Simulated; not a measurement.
# Band structure of 1T-HfS₂ monolayer

1T-HfS₂ monolayer, a = 3.456 Å in the plane. These bands were calculated with the RPBE functional (a plane-wave cutoff of 420 eV and 18 × 18 × 1 k-points). Zero is the top of the valence band.

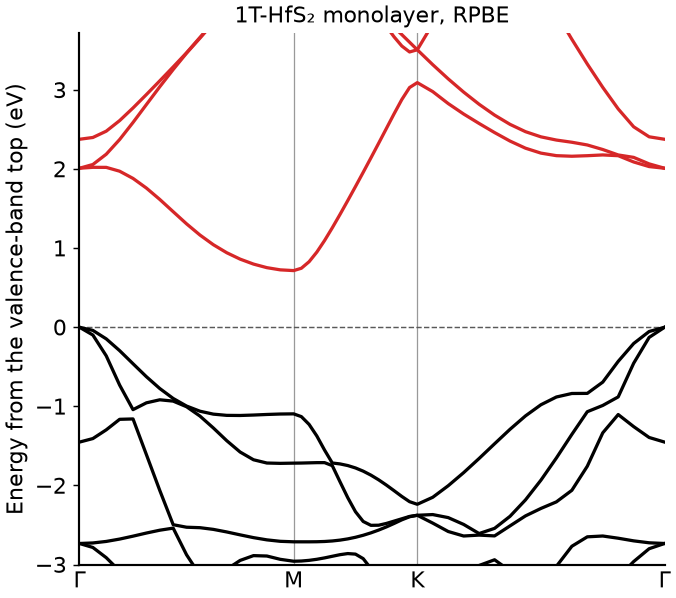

## Exercises

1. Where on the path does the valence band peak?
2. Where is the bottom of the conduction band?
3. Is the gap on this path direct, and how large is it?

## Answers

1. At Γ.
2. At M.
3. Indirect, 0.72 eV; the smallest vertical gap is 1.81 eV.

Spin–orbit coupling is left out.

Measured cost: 49 s on 2 threads of Arm Neoverse N1, shared host (SCF, bands and DOS, RPBE-D3(BJ), HfS2, 3 atoms, k-mesh 18×18×1, cutoff 420 eV).
